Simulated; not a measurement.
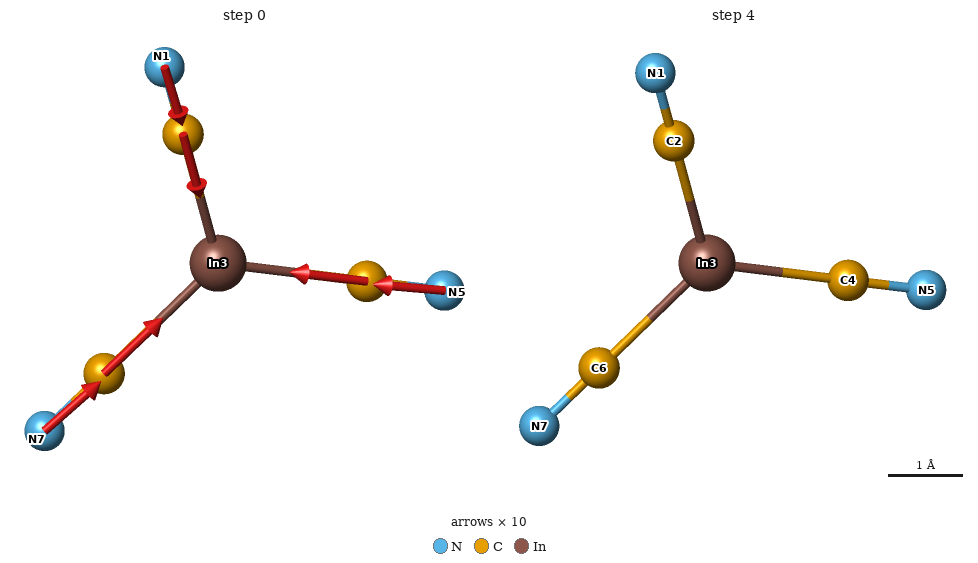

The structure of InC₃N₃ before (left) and after (right) a relaxation, at one scale. The red arrows give the displacements, 10 times their true length.

The picture is a ball-and-stick view, seen at a tilt.

The start comes from GFN2-xTB.

All numbers below come from RKS PBE0-D4/def2-TZVP.

Input
```yaml
crystal:
  periodic: [false, false, false]
  atoms:
    - {symbol: N, position_ang: [0.154930, -2.827410, 1.762920]}
    - {symbol: C, position_ang: [0.099180, -1.858440, 1.158390]}
    - {symbol: In, position_ang: [-0.002140, 0.002520, -0.001170]}
    - {symbol: C, position_ang: [-1.474000, 0.209220, -1.617030]}
    - {symbol: N, position_ang: [-2.240190, 0.314160, -2.459420]}
    - {symbol: C, position_ang: [1.372710, 1.651380, 0.456630]}
    - {symbol: N, position_ang: [2.089520, 2.508580, 0.699690]}
basis:
  gaussian: {orbitals: def2-TZVP}
hamiltonian: {xc: pbe0, dispersion: d4}
relax: {f_tol: 0.005, max_steps: 150}
```

Launched with:
```bash
dft run in.yaml --threads 2 --pin off --events-out ev --progress --plain --max-ram 22528MiB --backend cuda --devices 0, --max-vram 18GiB
```

What changed between the two?

Answer. C4 moves most after the best rigid fit: 0.11 Å. Largest moves by element: C 0.11 Å, N 0.11 Å. In stays in place. Among the contacts that change: In3–C4 2.195 → 2.083 Å, C2–In3 2.195 → 2.083 Å, C4–N5 1.144 → 1.152 Å. The energy falls by 6.46 kcal/mol in 4 geometry steps. Largest force component: 2.2 eV/Å at the start, 0.0015 eV/Å at the end.

Run time: a run of the PBE0-D4/def2-TZVP relaxation behind this (7 atoms in its input) took 9.5 s on one NVIDIA H100 GPU, with 2 threads of AMD EPYC 7R13. The host and GPU were shared with other jobs. The program was a development build.
